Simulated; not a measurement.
# Layer-resolved density of states of 1T-BiSI monolayer

The density of states of 1T-BiSI monolayer, projected onto the atoms of each layer (PBE-D3(BJ), 12 × 12 k-points in the plane). Symbols along the top name the layers, the dashed line is the valence edge. The brightest or darkest 1 % of values share one colour.

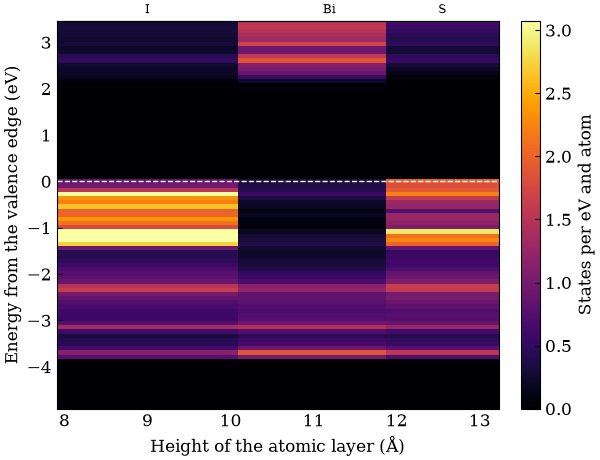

On this mesh of k-points the gap is 2.03 eV, and no layer has states in it. In the top 1 eV of the valence band the I layer at 9.0 Å has the most states per atom (1.99 per eV), in the lowest 1 eV of the conduction band the Bi layer at 11.2 Å (0.99). Only some of the empty bands were computed, so the map stops below the last of them and may lack states near its top. Spin–orbit coupling is left out. The sheet is a model: the run doesn't tell whether it can be made.

Measured cost: 5.5 s on 4 threads of AMD EPYC 9R45 (Zen 5), shared host (SCF, bands and DOS, PBE-D3(BJ), BiSI, 3 atoms, k-mesh 12×12×1, cutoff 420 eV).
